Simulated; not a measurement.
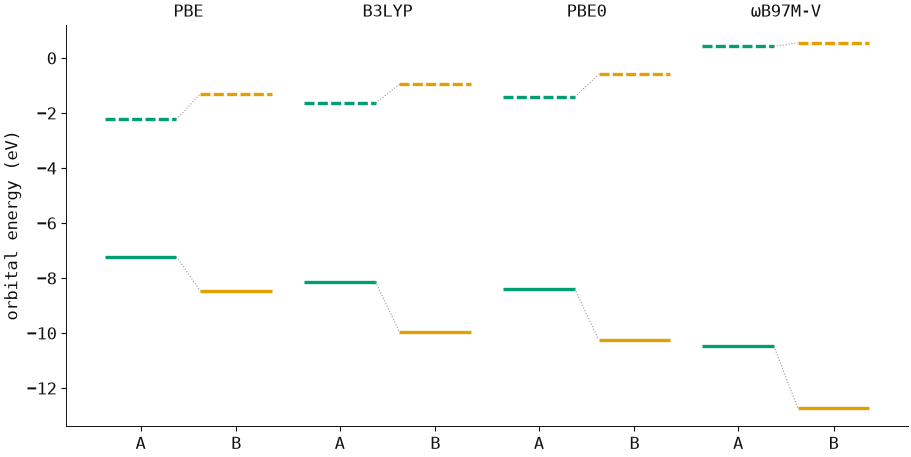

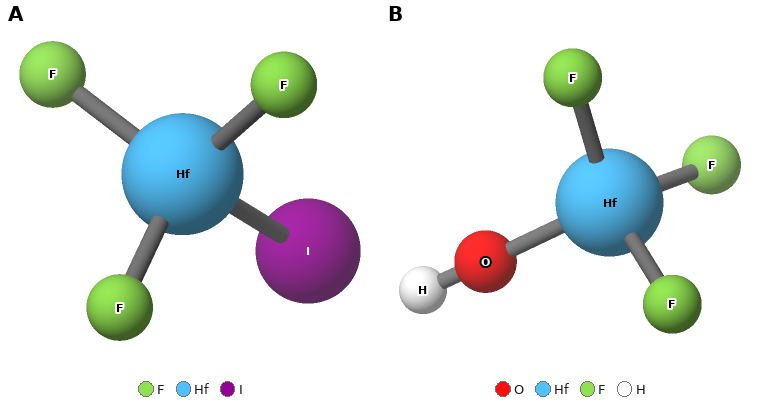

One change: A, HfIF₃ (SMILES [F][Hf]([F])([F])[I]), becomes B, HfHOF₃ (SMILES [OH][Hf]([F])([F])[F]). I on Hf is replaced by OH. HOMO (solid) and LUMO (dashed) computed in def2-TZVPP at PBE0-D4/def2-TZVP geometries, both minima by their frequencies, gas phase. Empty levels above zero depend strongly on the basis.

What does the change do to HOMO and LUMO?

PBE: the HOMO falls by 1.24 eV, the LUMO rises by 0.92 eV, and the separation goes from 5.00 to 7.16 eV. B3LYP: the HOMO falls by 1.83 eV, the LUMO rises by 0.68 eV, and the separation goes from 6.50 to 9.00 eV. PBE0: the HOMO falls by 1.85 eV, the LUMO rises by 0.82 eV, and the separation goes from 6.98 to 9.64 eV. ωB97M-V: the HOMO falls by 2.26 eV, the LUMO rises by 0.13 eV, and the separation goes from 10.89 to 13.28 eV.

Do the functionals agree on the effect?

They agree on the direction for both levels; the HOMO shift lies between −2.26 and −1.24 eV and the LUMO shift between 0.13 and 0.92 eV, while the separations themselves differ by up to 6.1 eV between functionals.

Caveats: core potentials past krypton; spin-orbit coupling is left out, and with I and Hf it can shift these values.
